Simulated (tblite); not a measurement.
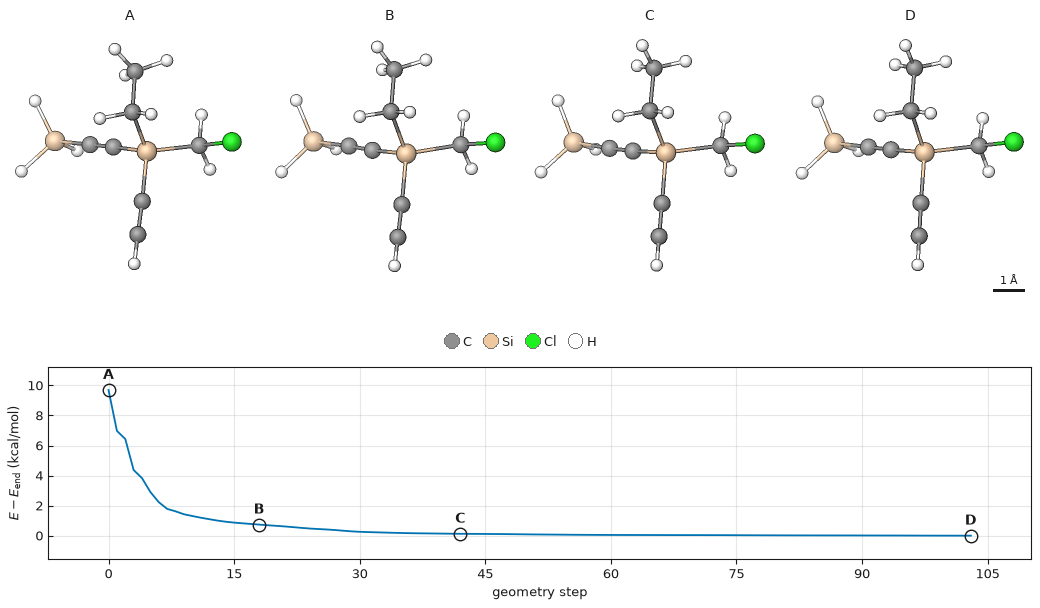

Frames of a relaxation of C$_{7}$H$_{11}$ClSi$_{2}$, marked on the history of the run. The picture is a ball-and-stick view, seen from a free direction.

All numbers below come from GFN2-xTB geometry optimisation, gas phase (tblite 0.8.0). 

### What happens along the run?

The energy falls by 9.69 kcal/mol in 103 geometry steps. The largest move after the best rigid fit is that of an H atom, 0.57 Å. Largest moves by element: H 0.57 Å, C 0.17 Å, Si 0.14 Å, Cl 0.13 Å. Near-neighbour distances that change, for instance: C–Si 1.843 → 1.922 Å, C–Si 1.860 → 1.906 Å, C–H 1.128 → 1.091 Å, H–Si 1.498 → 1.464 Å. Among the angles between lasting bonds that change: Si–C–C 106.8° → 113.1°, H–Si–H 105.5° → 110.9°, C–C–H 114.2° → 109.2°. From step 0 to 18: an H atom moves most (0.21 Å), energy −8.96 kcal/mol. From step 18 to 42: an H atom moves most (0.25 Å), energy −0.61 kcal/mol. From step 42 to 103: an H atom moves most (0.15 Å), energy −0.12 kcal/mol.

| step | E − E(0), kcal/mol |
| --- | --- |
| 0 | 0.00 |
| 1 | -2.72 |
| 2 | -3.26 |
| 3 | -5.33 |
| 4 | -5.86 |
| 5 | -6.79 |
| 6 | -7.46 |
| 7 | -7.91 |
| 8 | -8.07 |
| 9 | -8.27 |
| 10 | -8.38 |
| 15 | -8.82 |
| 20 | -9.04 |
| 25 | -9.25 |
| 30 | -9.44 |
| 34 | -9.50 |
| 39 | -9.55 |
| 44 | -9.58 |
| 49 | -9.60 |
| 54 | -9.63 |
| 59 | -9.64 |
| 64 | -9.65 |
| 69 | -9.66 |
| 74 | -9.66 |
| 79 | -9.67 |
| 83 | -9.68 |
| 88 | -9.68 |
| 93 | -9.68 |
| 98 | -9.69 |
| 103 | -9.69 |

The GFN2-xTB geometry optimisation behind this (21 atoms in its input) took 1.2 s (wall time) on one thread of Arm Neoverse V1, with a peak memory of 0.18 GiB. The host was shared with other jobs, which can slow a run.
